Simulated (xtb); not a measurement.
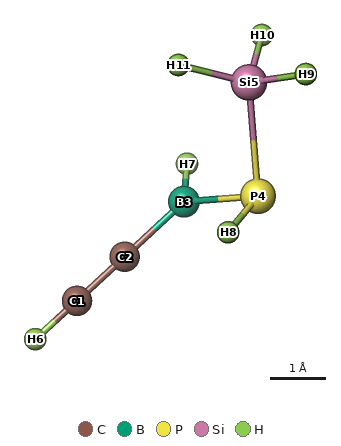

*The structure (ball-and-stick view, seen at an oblique angle; atoms are numbered from 1 in the order of the input).*

# Run report: C2H6BPSi, energy and gradient calculation

The run: energy and gradient calculation of C2H6BPSi, SMILES C#CBP[SiH3]. Method and program: GFN1-xTB (xtb 6.7.1).

The geometry comes from this level: GFN2-xTB.

Input (mol.xyz):
```
11

C     -2.544040     1.075130    -1.600710
C     -1.386080     0.968990    -1.278570
B      0.041290     0.801830    -0.853230
P      0.769310    -0.885070    -0.598550
Si     1.443380    -0.805230     1.521720
H     -3.551650     1.180860    -1.883630
H      0.750260     1.731390    -0.747610
H     -0.364140    -1.665390    -0.455870
H      2.023260    -2.118160     1.802350
H      2.452450     0.248670     1.614180
H      0.365960    -0.533030     2.479920
```

Hardware: 1 thread of Intel Xeon (Granite Rapids), 64 GiB of memory available, shared host.

Run as:
```bash
xtb --json --grad --gfn 1 -- mol.xyz | tee xtb.out
```

What the program printed:
```
* xtb version 6.7.1
   ID    Z sym.   atoms
    1    6 C      1, 2
    2    5 B      3
    3   15 P      4
    4   14 Si     5
    5    1 H      6-11

           -------------------------------------------------
          |                Calculation Setup                |
           -------------------------------------------------

          program call               : xtb --json --grad --gfn 1 -- mol.xyz
          coordinate file            : mol.xyz
          omp threads                :                     1

           -------------------------------------------------
          |                 G F N 1 - x T B                 |
           -------------------------------------------------

      * Hamiltonian:
        H0-scaling (s, p, d)           1.850000    2.250000    2.000000
        zeta-weighting                 0.000000
      * Dispersion:
        s8                             2.400000
        a1                             0.630000
        a2                             5.000000
        s9                             0.000000
      * Repulsion:
        kExp                           1.500000
        rExp                           1.000000
      * Coulomb:
        alpha                          2.000000
        third order                    atomic
        anisotropic                    false
      * Halogen bond correction:
        rad-scale                      1.300000
        damping                        0.440000

          ...................................................
          :                      SETUP                      :
          :.................................................:
          :  # basis functions                  44          :
          :  # atomic orbitals                  42          :
          :  # shells                           24          :
          :  # electrons                        26          :
          :  # halogen bonds                     0          :
          :  max. iterations                   250          :
          :  Hamiltonian                  GFN1-xTB          :
          :  restarted?                      false          :
          :  GBSA solvation                  false          :
          :  PC potential                    false          :
          :  electronic temp.          300.0000000     K    :
          :  accuracy                    1.0000000          :
          :  -> integral cutoff          0.2500000E+02      :
          :  -> integral neglect         0.1000000E-07      :
          :  -> SCF convergence          0.1000000E-05 Eh   :
          :  -> wf. convergence          0.2000000E-04 e    :
          :  Broyden damping             0.4000000          :
          :  net charge                          0          :
          :  unpaired electrons                  0          :
          ...................................................

 iter      E             dE          RMSdq      gap      omega  full diag
   1    -13.4633810 -0.134634E+02  0.765E+00    3.11       0.0  T
   2    -13.4790114 -0.156304E-01  0.463E+00    3.36       1.0  T
   3    -13.2885709  0.190440E+00  0.320E+00    2.13       1.0  T
   4    -13.4976856 -0.209115E+00  0.484E-01    2.91       1.0  T
   5    -13.4989329 -0.124723E-02  0.178E-01    2.92       1.0  T
   6    -13.4992985 -0.365661E-03  0.230E-02    2.98       1.3  T
   7    -13.4993023 -0.377942E-05  0.534E-03    2.98       5.6  T
   8    -13.4993024 -0.505329E-07  0.259E-03    2.98      11.6  T
   9    -13.4993024 -0.438538E-07  0.645E-04    2.98      46.8  T
  10    -13.4993024 -0.119947E-08  0.149E-04    2.98     202.9  T
  11    -13.4993024 -0.273950E-10  0.518E-05    2.98     582.2  T

   *** convergence criteria satisfied after 11 iterations ***

         #    Occupation            Energy/Eh            Energy/eV
      -------------------------------------------------------------
         1        2.0000           -0.7413869             -20.1742
       ...           ...                  ...                  ...
         7        2.0000           -0.4794167             -13.0456
         8        2.0000           -0.4759428             -12.9511
         9        2.0000           -0.4719981             -12.8437
        10        2.0000           -0.4666792             -12.6990
        11        2.0000           -0.4550027             -12.3813
        12        2.0000           -0.4265800             -11.6078
        13        2.0000           -0.4071939             -11.0803 (HOMO)
        14                         -0.2977509              -8.1022 (LUMO)
        15                         -0.2101072              -5.7173
        16                         -0.2034302              -5.5356
        17                         -0.1959692              -5.3326
        18                         -0.1825163              -4.9665
       ...                                ...                  ...
        42                          1.4258319              38.7989
      -------------------------------------------------------------
                  HL-Gap            0.1094430 Eh            2.9781 eV
             Fermi-level           -0.3524724 Eh           -9.5913 eV

 SCC (total)                   0 d,  0 h,  0 min,  0.008 sec
 SCC setup                      ...        0 min,  0.000 sec (  0.841%)
 Dispersion                     ...        0 min,  0.000 sec (  0.427%)
 classical contributions        ...        0 min,  0.000 sec (  0.173%)
 integral evaluation            ...        0 min,  0.002 sec ( 24.107%)
 iterations                     ...        0 min,  0.002 sec ( 28.074%)
 molecular gradient             ...        0 min,  0.004 sec ( 45.102%)
 printout                       ...        0 min,  0.000 sec (  1.203%)

         :::::::::::::::::::::::::::::::::::::::::::::::::::::
         ::                     SUMMARY                     ::
         :::::::::::::::::::::::::::::::::::::::::::::::::::::
         :: total energy             -13.276707521768 Eh    ::
         :: gradient norm              0.028121795395 Eh/a0 ::
         :: HOMO-LUMO gap              2.978096097458 eV    ::
         ::.................................................::
         :: SCC energy               -13.499302410523 Eh    ::
         :: -> electrostatic           0.004609942889 Eh    ::
         :: repulsion energy           0.226947217468 Eh    ::
         :: dispersion energy         -0.004352328712 Eh    ::
         :: halogen bond corr.         0.000000000000 Eh    ::
         :: add. restraining           0.000000000000 Eh    ::
         :: total charge               0.000000000000 e     ::
         :::::::::::::::::::::::::::::::::::::::::::::::::::::

           -------------------------------------------------
          |                Property Printout                |
           -------------------------------------------------

    * Orbital Energies and Occupations

         #    Occupation            Energy/Eh            Energy/eV
      -------------------------------------------------------------
         1        2.0000           -0.7413869             -20.1742
         2        2.0000           -0.6274060             -17.0726
         3        2.0000           -0.6241197             -16.9832
         4        2.0000           -0.5854213             -15.9301
         5        2.0000           -0.5523052             -15.0290
         6        2.0000           -0.5056108             -13.7584
         7        2.0000           -0.4794167             -13.0456
         8        2.0000           -0.4759428             -12.9511
         9        2.0000           -0.4719981             -12.8437
        10        2.0000           -0.4666792             -12.6990
        11        2.0000           -0.4550027             -12.3813
        12        2.0000           -0.4265800             -11.6078
        13        2.0000           -0.4071939             -11.0803 (HOMO)
        14                         -0.2977509              -8.1022 (LUMO)
        15                         -0.2101072              -5.7173
        16                         -0.2034302              -5.5356
        17                         -0.1959692              -5.3326
        18                         -0.1825163              -4.9665
        19                         -0.1689478              -4.5973
        20                         -0.1363807              -3.7111
        21                         -0.1307956              -3.5591
        22                         -0.1016175              -2.7652
        23                         -0.0944572              -2.5703
        24                         -0.0706447              -1.9223
       ...                                ...                  ...
        42                          1.4258319              38.7989
      -------------------------------------------------------------
                  HL-Gap            0.1094430 Eh            2.9781 eV
             Fermi-level           -0.3524724 Eh           -9.5913 eV

  Mulliken/CM5 charges         n(s)   n(p)   n(d)
     1C    -0.05355 -0.10240   1.103  2.950  0.000
     2C    -0.10345 -0.03344   1.154  2.949  0.000
     3B     0.17250 -0.04798   0.994  1.834  0.000
     4P    -0.07552 -0.13659   1.735  3.296  0.045
     5Si    0.22710 -0.03011   1.290  1.916  0.567
     6H     0.05556  0.11090   0.944  0.000  0.000
     7H    -0.07032  0.04163   1.070  0.000  0.000
     8H     0.05072  0.14461   0.949  0.000  0.000
     9H    -0.06845  0.01735   1.068  0.000  0.000
    10H    -0.06597  0.02013   1.066  0.000  0.000
    11H    -0.06861  0.01591   1.069  0.000  0.000

Wiberg/Mayer (AO) data.
largest (>0.10) Wiberg bond orders for each atom

 ---------------------------------------------------------------------------
     #   Z sym  total        # sym  WBO       # sym  WBO       # sym  WBO
 ---------------------------------------------------------------------------
     1   6 C    3.957 --     2 C    2.819     6 H    0.981
     2   6 C    3.960 --     1 C    2.819     3 B    1.105
     3   5 B    3.397 --     2 C    1.105     4 P    1.096     7 H    0.938
                             5 Si   0.156
     4  15 P    3.321 --     5 Si   1.159     3 B    1.096     8 H    0.907
     5  14 Si   4.177 --     4 P    1.159    10 H    0.930     9 H    0.928
                            11 H    0.927     3 B    0.156
     6   1 H    0.994 --     1 C    0.981
     7   1 H    0.996 --     3 B    0.938
     8   1 H    1.002 --     4 P    0.907
     9   1 H    0.989 --     5 Si   0.928
    10   1 H    0.989 --     5 Si   0.930
    11   1 H    0.991 --     5 Si   0.927
 ---------------------------------------------------------------------------

Topologies differ in total number of bonds
Writing topology from bond orders to xtbtopo.mol

 dipole moment from electron density (au)
     X       Y       Z
  -0.3233  -0.1631   0.2178  total (Debye):    1.074

           -------------------------------------------------
          | TOTAL ENERGY              -13.276707521768 Eh   |
          | GRADIENT NORM               0.028121795395 Eh/α |
          | HOMO-LUMO GAP               2.978096097458 eV   |
           -------------------------------------------------

------------------------------------------------------------------------
------------------------------------------------------------------------
 total:
 *  cpu-time:     0 d,  0 h,  0 min,  0.013 sec
 * ratio c/w:     1.000 speedup
 SCF:
 *  cpu-time:     0 d,  0 h,  0 min,  0.008 sec
 * ratio c/w:     1.000 speedup
```

Standard error:
```
normal termination of xtb
```

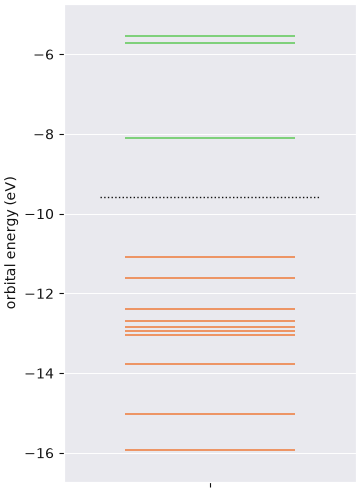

*Orbital energies near the frontier; the dotted line parts filled from empty levels, and levels within 0.02 eV of each other stand side by side.*

Highest filled −11.08 eV, lowest empty −8.10 eV, 2.98 eV apart.

Summary:

```tsv
quantity	value
outcome	converged
electrons treated	26
total energy	−13.276708 hartree
dispersion energy	−0.004352 hartree
basis functions	44
largest force	0.907 eV/Å
HOMO	−11.08 eV
LUMO	−8.10 eV
dipole moment	1.07 D
peak memory	0.078 GiB
```
